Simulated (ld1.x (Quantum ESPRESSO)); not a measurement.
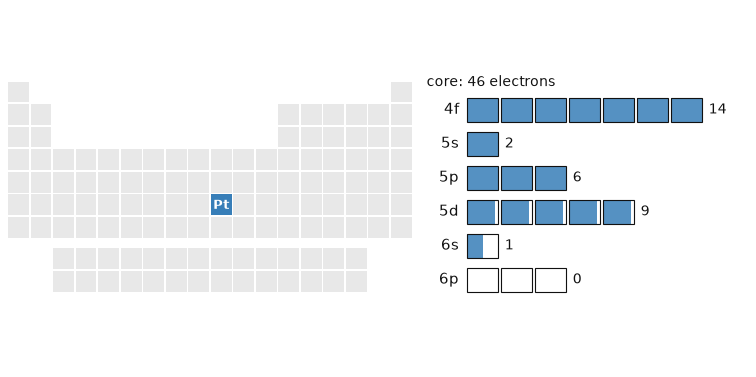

Figure 1. Left, the place of platinum in the periodic table; right, the valence shells of the reference configuration: a box for each of the 2l + 1 orbitals, shaded by the share of the shell that is filled, with the electron count at the right.

## Pseudopotential generation for Pt

Platinum (Pt, Z = 78), core [Kr] 4d10, reference valence 4f14 5s2 5p6 5d9 6s1 6p0, valence charge 32. Level asked for: ultrasoft potential, PBE, scalar-relativistic, made with ld1.x (Quantum ESPRESSO) 7.5.

### The input
```
 &input
   title='Pt', zed=78., rel=1, dft='PBE', iswitch=3,
   config='[Xe] 4f14 5d9 6s1 6p0',
   nld=4, rlderiv=2.25, eminld=-9.0, emaxld=5.0, deld=0.04
 /
 &inputp
   pseudotype=3, tm=.true., lloc=-1, rcloc=0.40,
   nlcc=.true., rcore=0.25,
   which_augfun='PSQ', rmatch_augfun_nc=.true.,
   file_pseudopw='Pt.UPF', file_wfcaegen='ae.wfc', file_wfcncgen='nc.wfc', file_beta='beta', file_chi='chi', file_wfcusgen='us.wfc'
 /
8
5S  1  0   2.00   0.00  1.40  1.55  0.0
6S  2  0   1.00   0.00  1.40  1.55  0.0
5P  2  1   6.00   0.00  0.35  0.45  0.0
6P  3  1   0.00   0.00  0.35  0.45  0.0
5D  3  2   9.00   0.00  1.45  2.05  0.0
5D  3  2   0.00   0.45  1.45  2.05  0.0
4F  4  3  14.00   0.00  0.50  0.70  0.0
4F  4  3   0.00  -1.65  0.50  0.70  0.0
 &test
   configts(1)='4f14 5s2 5p6 5d9 6s1 6p0'
 /
```

Command:
```bash
ld1.x < Pt.in > Pt.out
```

### Log
```
     Program LD1 v.7.5
     --------------------------- All-electron run ----------------------------

     Pt
     scalar relativistic calculation

     atomic number is 78.00
     dft =PBE   lsd =0 sic =0 latt =0  beta=0.20 tr2=1.0E-14
     Exchange-correlation= PBE
                           (   1   4   3   4   0   0   0)
     mesh =1277 r(mesh) =  98.81913 a.u. xmin = -7.00 dx = 0.01250
     1 Ry =  13.60569312 eV, c = 137.03599908

     n l     nl                  e(Ry)          e(Ha)          e(eV)
     1 0     1S 1( 2.00)     -5765.1789     -2882.5894    -78439.2542
     2 0     2S 1( 2.00)     -1012.7710      -506.3855    -13779.4512
     2 1     2P 1( 6.00)      -877.5779      -438.7889    -11940.0552
     3 0     3S 1( 2.00)      -237.8928      -118.9464     -3236.6959
     3 1     3P 1( 6.00)      -198.5305       -99.2653     -2701.1453
     4 0     4S 1( 2.00)       -51.1201       -25.5601      -695.5248
     4 1     4P 1( 6.00)       -38.2145       -19.1072      -519.9347
     3 2     3D 1(10.00)      -155.8883       -77.9441     -2120.9682
     5 0     5S 1( 2.00)        -7.4835        -3.7418      -101.8186
     5 1     5P 1( 6.00)        -4.1173        -2.0586       -56.0182
     4 2     4D 1(10.00)       -22.5518       -11.2759      -306.8335
     4 3     4F 1(14.00)        -5.1506        -2.5753       -70.0775
     5 2     5D 1( 9.00)        -0.4514        -0.2257        -6.1410
     6 0     6S 1( 1.00)        -0.4159        -0.2080        -5.6590
     6 1     6P 1( 0.00)        -0.0618        -0.0309        -0.8404

     final scf error:  8.4E-15 reached in  33 iterations

     Etot =  -36827.040744 Ry,  -18413.520372 Ha, -501057.414987 eV

     Ekin =   41083.472486 Ry,   20541.736243 Ha,  558969.119073 eV
     Encl =  -91527.342179 Ry,  -45763.671089 Ha,-1245292.930048 eV
     Eh   =   14325.193858 Ry,    7162.596929 Ha,  194904.191556 eV
     Exc  =    -708.364909 Ry,    -354.182454 Ha,   -9637.795568 eV

     normalization and overlap integrals

     s(1S/1S) =  1.000000  <r> =   0.0171  <r2> =    0.0004  r(max) =   0.0106
     s(2S/2S) =  1.000000  <r> =   0.0723  <r2> =    0.0062  r(max) =   0.0612
     s(2P/2P) =  1.000000  <r> =   0.0652  <r2> =    0.0052  r(max) =   0.0507
     s(3S/3S) =  1.000000  <r> =   0.1871  <r2> =    0.0400  r(max) =   0.1726
     s(3P/3P) =  1.000000  <r> =   0.1882  <r2> =    0.0411  r(max) =   0.1726
     s(4S/4S) =  1.000000  <r> =   0.4150  <r2> =    0.1944  r(max) =   0.3890
     s(4P/4P) =  1.000000  <r> =   0.4419  <r2> =    0.2219  r(max) =   0.4089
     s(3D/3D) =  1.000000  <r> =   0.1704  <r2> =    0.0340  r(max) =   0.1396
     s(5S/5S) =  1.000000  <r> =   0.9525  <r2> =    1.0184  r(max) =   0.8657
     s(5P/5P) =  1.000000  <r> =   1.1047  <r2> =    1.3824  r(max) =   0.9810
     s(4D/4D) =  1.000000  <r> =   0.4682  <r2> =    0.2534  r(max) =   0.4193
     s(4F/4F) =  1.000000  <r> =   0.5162  <r2> =    0.3247  r(max) =   0.3842
     s(5D/5D) =  1.000000  <r> =   1.6991  <r2> =    3.5189  r(max) =   1.2596
     s(6S/6S) =  1.000000  <r> =   2.9330  <r2> =    9.9362  r(max) =   2.3828
     s(6P/6P) =  1.000000  <r> =   5.0579  <r2> =   31.0052  r(max) =   3.6906

     ------------------------ End of All-electron run ------------------------

     --------------------- Generating US pseudopotential ---------------------

      Generating local potential from pseudized AE potential:
      Matching radius rcloc =   0.4000

      Local pseudo, rcloc= 0.404 Estimated cut-off energy=   148.69 Ry

      Computing core charge for nlcc:

       r > 0.25 : true rho core
       r < 0.25 : rho core = a sin(br)/r    a= 330.72  b=   9.64

      Integrated core pseudo-charge :  27.79
      Wfc-us  5S rcutus= 1.558  Estimated cut-off energy=    23.03 Ry
      Wfc-us  6S rcutus= 1.558  Estimated cut-off energy=    46.28 Ry
      Wfc-us  5P rcutus= 0.446  Estimated cut-off energy=   461.10 Ry
      l=   1 integral=    0.000034374 r(ikk)     0.505752011

 %%%%%%%%%%%%%%%%%%%%%%%%%%%%%%%%%%%%%%%%%%%%%%%%%%%%%%%%%%%%%%%%%%%%%%%%%%%%%%
     Error in routine compute_chi (1):
     chi too large beyond r_c
 %%%%%%%%%%%%%%%%%%%%%%%%%%%%%%%%%%%%%%%%%%%%%%%%%%%%%%%%%%%%%%%%%%%%%%%%%%%%%%

     stopping ...
```

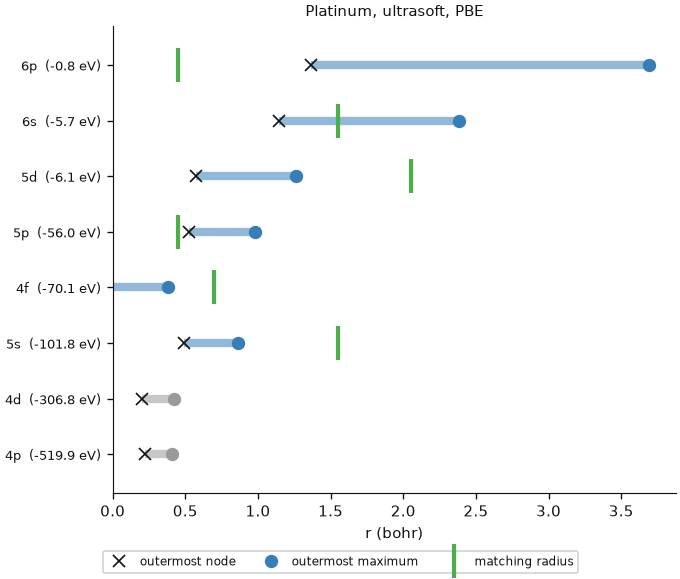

Figure 2. Outer shells of the all-electron reference atom: each bar runs from the outermost node (or the nucleus) to the outermost maximum of u(r); the tick is the radius chosen for the pseudo-wave. Shells without a tick have no pseudo-wave of their own. Levels, nodes and maxima are from ld1.x, scalar-relativistic.

- Radii against the shells: 5s: 1.55 bohr, outside the maximum; 4f: 0.70 bohr, outside the maximum; 5p: 0.45 bohr, inside the outermost node; 5d: 2.05 bohr, outside the maximum; 6s: 1.55 bohr, between node and maximum; 6p: 0.45 bohr, inside the outermost node.

### Outcome

```
quantity                      value
 outcome        ended with an error
hardware  1 CPU thread, shared host
```

### Diagnosis

The generator stopped with the message “compute_chi: chi too large beyond r_c”. In words: the function χ = (ε − T − V_loc)φ does not vanish beyond the cutoff radius. The 5p radius (0.450 bohr) lies inside the outermost all-electron node (0.526 bohr).

Run time: the run behind this lasted 0.16 s of wall time on one thread (processor not recorded).
